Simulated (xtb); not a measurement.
# triplet Si3H8SO: levels of theory compared

We compute a comparison of 3 runs (GFN2-xTB, GFN0-xTB, GFN1-xTB) of triplet Si3H8SO. 

Program for the calculation: xtb 6.7.1.

13 further runs of the same task are left out: 1 that didn't finish, 12 set aside as unsound or not needed.

## 1. The structure to begin with

Si3H8SO: 13 atoms, total charge 0, spin state triplet. SMILES of the parent species: `[SiH3]O[SiH2][SiH2]S`. Geometry: relaxed at GFN2-xTB. This is one conformer, not always the lowest. That shape belongs to the parent species and isn't relaxed for this state.

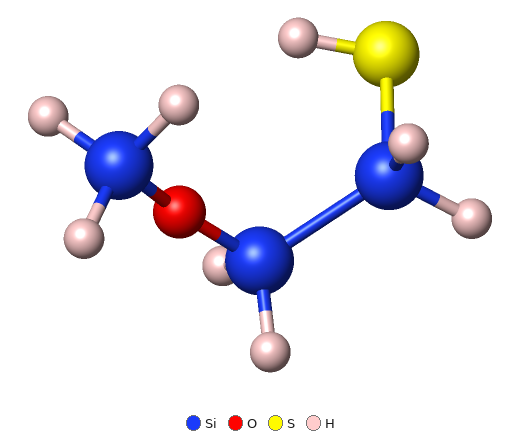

The structure, seen from a chosen angle (silicon blue, oxygen red, sulfur yellow, hydrogen pink).

## 2. Energy and gradient at GFN2-xTB (run 1)

Input file struc.tmol:

```
$coord
     -1.653208002868      1.840064122071      3.840830553779  si
     -1.147347216567      1.824662854155      0.820991514844  o
     -0.983980393093      1.068677917998     -2.145916295341  si
      1.047739752538     -2.779598156712     -2.410232288393  si
      5.084686083531     -2.393168061487     -1.889310384878  s
     -0.011735199234      3.829359916203      4.818499261616  h
     -4.336694688881      2.366012697076      4.203242229960  h
     -0.955237658737     -0.661215171007      4.791306102682  h
      0.311162303681      3.231412775849     -3.288217943155  h
     -3.584111259749      0.913285738770     -3.082011028436  h
      0.282343980280     -4.713751742528     -0.572851577419  h
      0.950626726993     -3.960941546261     -4.903763704359  h
      4.995736674844     -0.564820241389     -0.182547543639  h
$end
```

The run is started by

```bash
$ xtb struc.tmol --gfn2 --grad --uhf 2 | tee run.log
```

Standard output:

```text
* xtb version 6.7.1
[...]
          :  # basis functions                  52          :
[...]
          :  # electrons                        32          :
[...]
          :  Hamiltonian                  GFN2-xTB          :
[...]
          :  net charge                          0          :
          :  unpaired electrons                  2          :
[...]
   *** convergence criteria satisfied after 22 iterations ***
[...]
         ::                     SUMMARY                     ::
         :::::::::::::::::::::::::::::::::::::::::::::::::::::
         :: total energy             -16.560709029431 Eh    ::
         :: gradient norm              0.041051723312 Eh/a0 ::
         :: HOMO-LUMO gap              0.328274364254 eV    ::
         ::.................................................::
         :: SCC energy               -16.678082746390 Eh    ::
         :: -> isotropic ES            0.052384925308 Eh    ::
         :: -> anisotropic ES          0.001093681792 Eh    ::
         :: -> anisotropic XC         -0.003459909526 Eh    ::
         :: -> dispersion             -0.010346309515 Eh    ::
         :: repulsion energy           0.117373716959 Eh    ::
         :: add. restraining           0.000000000000 Eh    ::
         :: total charge              -0.000000000002 e     ::
         :::::::::::::::::::::::::::::::::::::::::::::::::::::
[...]
        17        0.9983           -0.2226535              -6.0587 (HOMO)
        18        0.0017           -0.2105897              -5.7304 (LUMO)
[...]
     #   Z          covCN         q      C6AA      α(0)
     1  14 si       3.572     0.488    98.874    19.126
     2   8 o        1.540    -0.433    21.585     6.267
     3  14 si       3.595     0.407   100.508    19.260
     4  14 si       3.653     0.379   100.533    19.222
     5  16 s        1.797    -0.395   158.468    21.188
     6   1 h        0.919    -0.102     5.622     3.708
     7   1 h        0.919    -0.107     5.800     3.767
     8   1 h        0.918    -0.107     5.817     3.772
     9   1 h        0.918    -0.062     4.389     3.277
    10   1 h        0.918    -0.092     5.294     3.599
    11   1 h        0.917    -0.060     4.339     3.258
    12   1 h        0.919    -0.075     4.774     3.417
    13   1 h        0.923     0.159     1.331     1.804
[...]
          | TOTAL ENERGY              -16.560709029431 Eh   |
          | GRADIENT NORM               0.041051723312 Eh/α |
          | HOMO-LUMO GAP               0.328274364254 eV   |
           -------------------------------------------------
[...]
```

Standard error:

```text
normal termination of xtb
```

It took 0.059 s on 1 thread of Intel Xeon Platinum 8488C (Sapphire Rapids), shared host.

## 3. Energy and gradient at GFN0-xTB (run 2)

Input file xtb.inp:

```
$chrg 0
$spin 2
$end
```

Input file input.xyz:

```xyz
13

Si    -0.87484     0.97372     2.03248
O     -0.60715     0.96557     0.43445
Si    -0.52070     0.56552    -1.13557
Si     0.55444    -1.47090    -1.27544
S      2.69070    -1.26641    -0.99978
H     -0.00621     2.02641     2.54984
H     -2.29488     1.25204     2.22426
H     -0.50549    -0.34990     2.53545
H      0.16466     1.70999    -1.74005
H     -1.89663     0.48329    -1.63093
H      0.14941    -2.49441    -0.30314
H      0.50305    -2.09604    -2.59496
H      2.64363    -0.29889    -0.09660
```

The run is started by

```bash
$ xtb input.xyz --json --grad --input xtb.inp --gfn 0 -P 1 | tee input.out
```

Standard output:

```text
* xtb version 6.7.1
[...]
          :  # basis functions                  60          :
[...]
          :  # electrons                        32          :
[...]
 Zeroth order Hamiltonian       ...        0 min,  0.001 sec (  9.439%)
[...]
         ::                     SUMMARY                     ::
         :::::::::::::::::::::::::::::::::::::::::::::::::::::
         :: total energy             -16.399619708302 Eh    ::
         :: gradient norm              0.020696105277 Eh/a0 ::
         :: HOMO-LUMO gap              0.044491252270 eV    ::
         ::.................................................::
         :: H0 energy                -16.389215357828 Eh    ::
         :: repulsion energy           0.138216260941 Eh    ::
         :: electrostat energy        -0.144359074519 Eh    ::
         :: -> Gsolv                   0.000000000000 Eh    ::
         ::    -> Gsasa                0.000000000000 Eh    ::
         ::    -> Gshift               0.000000000000 Eh    ::
         :: dispersion energy         -0.004261536895 Eh    ::
         :: short-range corr.          0.000000000000 Eh    ::
         :: add. restraining           0.000000000000 Eh    ::
         :: total charge               0.000000000000 e     ::
         :::::::::::::::::::::::::::::::::::::::::::::::::::::
[...]
        17        0.7028           -0.2579140              -7.0182 (HOMO)
        18        0.2972           -0.2562790              -6.9737 (LUMO)
[...]
     #   Z          covCN         q      C6AA      α(0)
     1  14 Si       3.572     0.625   134.294    21.512
     2   8 O        1.540    -0.711    27.882     7.136
     3  14 Si       3.595     0.526   137.298    21.724
     4  14 Si       3.653     0.373   142.075    22.054
     5  16 S        1.797    -0.210   147.341    20.466
     6   1 H        0.919    -0.090     5.242     3.581
     7   1 H        0.919    -0.096     5.432     3.645
     8   1 H        0.918    -0.105     5.738     3.746
     9   1 H        0.918    -0.085     5.067     3.520
    10   1 H        0.918    -0.098     5.492     3.665
    11   1 H        0.917    -0.091     5.270     3.590
    12   1 H        0.919    -0.104     5.700     3.734
    13   1 H        0.923     0.067     2.121     2.277
[...]
          | TOTAL ENERGY              -16.399619708302 Eh   |
          | GRADIENT NORM               0.020696105277 Eh/α |
          | HOMO-LUMO GAP               0.044491252270 eV   |
           -------------------------------------------------
[...]
```

Standard error:

```text
normal termination of xtb
```

It took 0.052 s on 1 thread of Intel Xeon Platinum 8488C (Sapphire Rapids), shared host.

## 4. Energy and forces at GFN1-xTB (run 3)

Input file struc.xyz:

```xyz
13

Si    -0.874840     0.973720     2.032480
O     -0.607150     0.965570     0.434450
Si    -0.520700     0.565520    -1.135570
Si     0.554440    -1.470900    -1.275440
S      2.690700    -1.266410    -0.999780
H     -0.006210     2.026410     2.549840
H     -2.294880     1.252040     2.224260
H     -0.505490    -0.349900     2.535450
H      0.164660     1.709990    -1.740050
H     -1.896630     0.483290    -1.630930
H      0.149410    -2.494410    -0.303140
H      0.503050    -2.096040    -2.594960
H      2.643630    -0.298890    -0.096600
```

The run is started by

```bash
$ xtb struc.xyz --chrg 0 -u 2 --gfn 1 --grad > xtb.out 2> xtb.err
```

Standard output:

```text
* xtb version 6.7.1
[...]
          :  # basis functions                  60          :
[...]
          :  # electrons                        32          :
[...]
          :  Hamiltonian                  GFN1-xTB          :
[...]
          :  net charge                          0          :
          :  unpaired electrons                  2          :
[...]
   *** convergence criteria satisfied after 13 iterations ***
[...]
         ::                     SUMMARY                     ::
         :::::::::::::::::::::::::::::::::::::::::::::::::::::
         :: total energy             -18.322803088228 Eh    ::
         :: gradient norm              0.050367730703 Eh/a0 ::
         :: HOMO-LUMO gap              0.036753733934 eV    ::
         ::.................................................::
         :: SCC energy               -18.445126814213 Eh    ::
         :: -> electrostatic           0.030170423224 Eh    ::
         :: repulsion energy           0.128213016834 Eh    ::
         :: dispersion energy         -0.005889290849 Eh    ::
         :: halogen bond corr.         0.000000000000 Eh    ::
         :: add. restraining           0.000000000000 Eh    ::
         :: total charge               0.000000000000 e     ::
         :::::::::::::::::::::::::::::::::::::::::::::::::::::
[...]
        17        0.6706           -0.2245119              -6.1093 (HOMO)
        18        0.3294           -0.2231612              -6.0725 (LUMO)
[...]
     #   Z sym  total        # sym  WBO       # sym  WBO       # sym  WBO
 ---------------------------------------------------------------------------
     1  14 Si   4.220 --     2 O    1.294     6 H    0.941     7 H    0.940
                             8 H    0.939
     2   8 O    2.563 --     1 Si   1.294     3 Si   1.209
     3  14 Si   4.142 --     2 O    1.209     4 Si   0.914     9 H    0.889
                            10 H    0.879
     4  14 Si   4.096 --     5 S    1.242     3 Si   0.914    12 H    0.896
                            11 H    0.879
     5  16 S    2.338 --     4 Si   1.242    13 H    0.919
     6   1 H    0.991 --     1 Si   0.941
     7   1 H    0.990 --     1 Si   0.940
     8   1 H    0.990 --     1 Si   0.939
     9   1 H    0.981 --     3 Si   0.889
    10   1 H    0.985 --     3 Si   0.879
[...]
          | TOTAL ENERGY              -18.322803088228 Eh   |
          | GRADIENT NORM               0.050367730703 Eh/α |
          | HOMO-LUMO GAP               0.036753733934 eV   |
           -------------------------------------------------
[...]
```

Standard error:

```text
normal termination of xtb
```

Wall time 0.088 s (1 thread of Intel Xeon Platinum 8488C (Sapphire Rapids), shared host).

## 5. The series

| run | level | energy (Eh) | dipole moment (D) | HOMO energy (eV) | LUMO energy (eV) | wall time |
| --- | --- | --- | --- | --- | --- | --- |
| 1 | GFN2-xTB | -16.560709 | 2.03 | -6.06 | -5.73 | 0.059 s |
| 2 | GFN0-xTB | -16.399620 | 2.54 | -7.02 | -6.97 | 0.052 s |
| 3 | GFN1-xTB | -18.322803 | 1.29 | -6.11 | -6.07 | 0.088 s |

## 6. Outcome

| quantity | value |
| --- | --- |
| run 3: total energy | -18.32280 Eh |
| run 3: dipole moment | 1.29 D |
| run 3: HOMO energy (partly filled) | -6.11 eV |
| run 3: LUMO energy | -6.07 eV |
| run 3: dispersion energy | -15.46 kJ/mol |
| run 3: largest force on an atom | 2.132 eV/Å |

**Reading.** The dipole moment (its size) runs from 1.29 D (GFN1-xTB) to 2.54 D (GFN0-xTB). Force-field and semi-empirical energies have zeros of their own, so their totals don't compare. All runs together took 0.2 s, the longest 0.088 s.
